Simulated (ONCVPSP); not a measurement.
Pseudopotential generation, with input and output: In

Indium (In, Z = 49), core [Kr] 4d10, reference valence 5s2 5p1, valence charge 3. Level asked for: ONCV potential, PBEsol, scalar-relativistic, made with ONCVPSP 4.0.1.

## Input
```
# ATOM AND REFERENCE CONFIGURATION
# atsym  z   nc   nv     iexc    psfile
  In 49.00    9    2  -116133      upf
#
#   n    l    f
    1    0    2.00
    2    0    2.00
    2    1    6.00
    3    0    2.00
    3    1    6.00
    3    2   10.00
    4    0    2.00
    4    1    6.00
    4    2   10.00
    5    0    2.00
    5    1    1.00
#
# PSEUDOPOTENTIAL AND OPTIMIZATION
# lmax
    1
#
#   l,   rc,      ep,       ncon, nbas, qcut
    0    2.20    0.00    4    7    4.00
    1    2.20    0.00    3    8    3.50
#
# LOCAL POTENTIAL
# lloc, lpopt,  rc(5),   dvloc0
    1    5    2.20    0.00
#
# VANDERBILT-KLEINMAN-BYLANDER PROJECTORs
# l, nproj, debl
    0    3    0.80
    1    0    0.90
#
# MODEL CORE CHARGE
# icmod, fcfact, rcfact
    3    4.00    1.75
#
# LOG DERIVATIVE ANALYSIS
# epsh1, epsh2, depsh
   -2.00    5.00    0.02
#
# OUTPUT GRID
# rlmax, drl
    6.00    0.01
#
# TEST CONFIGURATIONS
# ncnf
    4
# nvcnf
#   n    l    f
    2
    5    0    2.00
    5    1    0.00
#
    2
    5    0    1.00
    5    1    0.00
#
    2
    5    0    2.00
    5    1    0.50
#
    2
    5    0    0.00
    5    1    3.00
#
```

Command:
```bash
oncvpsp.x < In.dat > In.out
```

## The program's output (extracts)
```
ONCVPSP  (Optimized Norm-Conservinng Vanderbilt PSeudopotential)
scalar-relativistic version 4.0.1

#   n    l    f        energy (Ha)
    1    0    2.00    -1.0194076E+03
    2    0    2.00    -1.5264411E+02
    2    1    6.00    -1.3702983E+02
    3    0    2.00    -2.8956103E+01
    3    1    6.00    -2.3843689E+01
    3    2   10.00    -1.5901079E+01
    4    0    2.00    -4.3917621E+00
    4    1    6.00    -2.8671388E+00
    4    2   10.00    -6.8321115E-01
    5    0    2.00    -3.0339436E-01
    5    1    1.00    -9.2565095E-02

Reference configufation results
  iterations    23
  all-electron total energy (Ha)   -5.87895926D+03

Begin loop to  construct optimized pseudo wave functions
and semi-local pseudopoentials for all angular momenta

   Wellstate for l =  0  n =  6
     eigenvalue =   0.4966
     asymptotic potential =   0.9966
     half-point radius =  4.6992

   Wellstate for l =  0  n =  7
     eigenvalue =   1.2966
     asymptotic potential =   1.7966
     half-point radius =  5.1222

Calculating optimized projector #   1

 for l=   0

    Fraction of norm inside rc  0.375938
    Optimizing pswf for qcut=   4.00 a_B^-1,  ecut=   7.99 Ha
    Residual kinetic energy error=  4.01D-05 Ha
 ERROR pspot:  first pseudo wave function has node,          program will stop
 ERROR pspot: try changing psp parameters for this l
```

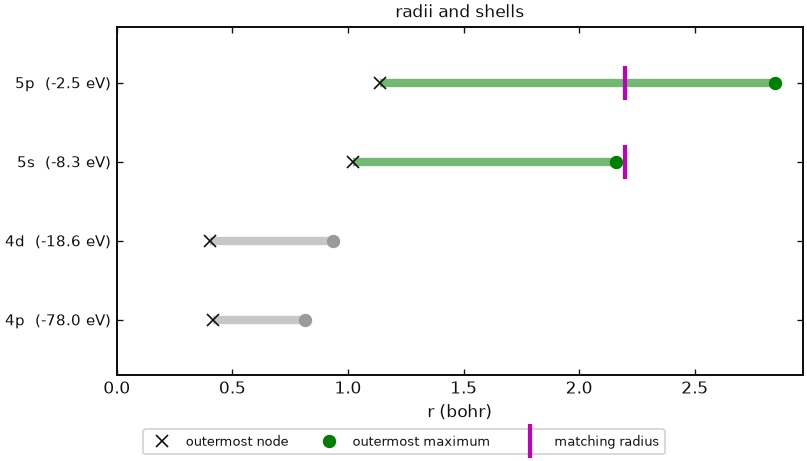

Fig. 1: Outer shells of the all-electron reference atom: each bar runs from the outermost node (or the nucleus) to the outermost maximum of u(r); the tick is the radius chosen for the pseudo-wave. Shells without a tick have no pseudo-wave of their own. Levels, nodes and maxima are from ld1.x, scalar-relativistic.

- Radii against the shells: 5s: 2.20 bohr, outside the maximum; 5p: 2.20 bohr, between node and maximum.

## What the run reported

| quantity | value |
| --- | --- |
| outcome | ended with an error |
| hardware | 1 CPU thread, shared host |

## What went wrong

The generator stopped with the message “ERROR pspot: first pseudo wave function has node, program will stop”. In words: the optimised pseudo-wave of the first projector has a node, so the radial equation cannot be inverted for a potential. It was at work on the s channel when it stopped.

The ONCVPSP run behind this lasted 0.4 s of wall time on one thread (processor not recorded).
